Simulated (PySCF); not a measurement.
| atom | x (Å) | y (Å) | z (Å) |
| --- | --- | --- | --- |
| C | -2.8722 | -1.0433 | -0.2480 |
| C | -1.3768 | -0.8232 | -0.4306 |
| C | -0.9880 | 0.6315 | -0.6943 |
| C | -1.2730 | 1.5568 | 0.4858 |
| P | 0.7912 | 0.9031 | -1.2513 |
| Si | 1.9950 | -0.3123 | 0.2386 |
| C | 3.8156 | -0.0619 | -0.1625 |
| H | -3.4358 | -0.6995 | -1.1304 |
| H | -3.0990 | -2.1104 | -0.1045 |
| H | -3.2659 | -0.5052 | 0.6277 |
| H | -0.8392 | -1.1836 | 0.4648 |
| H | -1.0176 | -1.4477 | -1.2656 |
| H | -1.5746 | 0.9924 | -1.5598 |
| H | -2.3446 | 1.5650 | 0.7368 |
| H | -0.9759 | 2.5927 | 0.2642 |
| H | -0.7232 | 1.2354 | 1.3852 |
| H | 0.8447 | -0.0985 | -2.2708 |
| H | 1.6737 | -1.7758 | 0.2332 |
| H | 1.6900 | 0.2113 | 1.6085 |
| H | 4.0512 | -0.4571 | -1.1627 |
| H | 4.4544 | -0.5805 | 0.5685 |
| H | 4.0687 | 1.0088 | -0.1506 |

Geometry: PBE0-D3(BJ)/def2-SVP.

These are results of PySCF, CAM-B3LYP/def2-SVPD, SCF density, gas phase, not measurements.

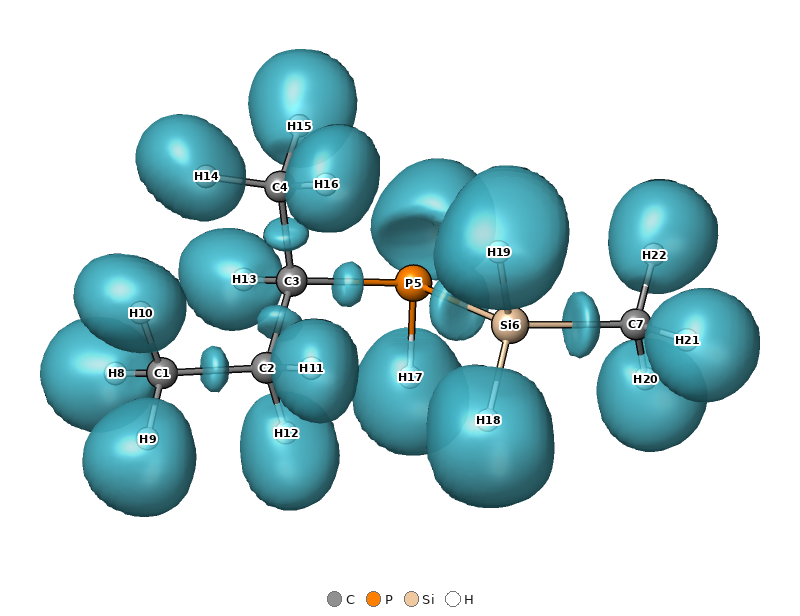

C₅H₁₅PSi. Isosurface of the electron localisation function at 0.9 (cyan), seen across its widest extent. Only the valence region is drawn (cores and ρ < 0.01 e/Å³ removed).

Q: Describe the localisation domains.

A: The surface consists of three regions between bonded C–C atoms (shared pairs), one region between bonded C–P atoms (shared pairs), one region between bonded C–Si atoms (shared pairs), one region between bonded P–Si atoms (shared pairs), 15 regions around hydrogen nuclei and one lobe on P, pointing away from the bonds (lone pairs).

Values along some short contacts:
C–C (1.52 Å): the ELF peaks at about 0.95 between the atoms (a covalent bond). C–Si (1.88 Å): the ELF peaks at about 0.95 between the atoms, as expected for localised, covalent bonding.

Timing: the TDDFT CAM-B3LYP/def2-SVPD run behind this (22 atoms in its input) took 2 min (wall time) on one thread of Arm Neoverse V2, with a peak memory of 1.3 GiB. The host was shared with other jobs.
